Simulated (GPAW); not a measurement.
# CdBr₂ and CdI₂ side by side

CdBr₂ and CdI₂ in single layers of one structure, both computed with LDA in GPAW. They differ in one element alone, Br and I, which stand in one column of the periodic table. Each panel has its zero at its own valence-band top.

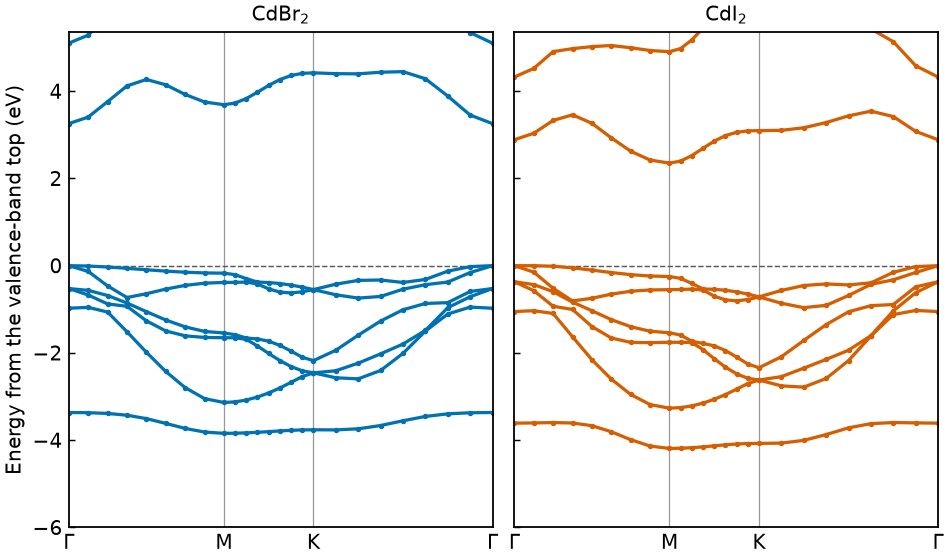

```
compound  a (Å)  gap on the path (eV)      kind  valence top  conduction bottom
   CdBr₂   3.90                  3.26    direct            Γ                  Γ
    CdI₂   4.16                  2.35  indirect            Γ                  M
```

From CdBr₂ to CdI₂ the gap falls, from 3.26 to 2.35 eV. CdBr₂ is direct and CdI₂ is indirect. Spin–orbit coupling is left out, which matters most for the heaviest of them.

Measured cost of this study's runs, whether or not they are used above (GPAW, LDA, 3 atoms, cutoff 450 eV), all on 4 MPI ranks of Arm Neoverse V1, shared host:

| run | formula | k-mesh | wall time |
| --- | --- | --- | --- |
| SCF | CdBr2 | 9×9×1 | 7 s |
| bands | CdBr2 | – | 11 s |
| SCF | CdI2 | 9×9×1 | 10 s |
| bands | CdI2 | – | 14 s |

Each time is that of one step. Some steps read the files of earlier runs, which need not all be listed here.
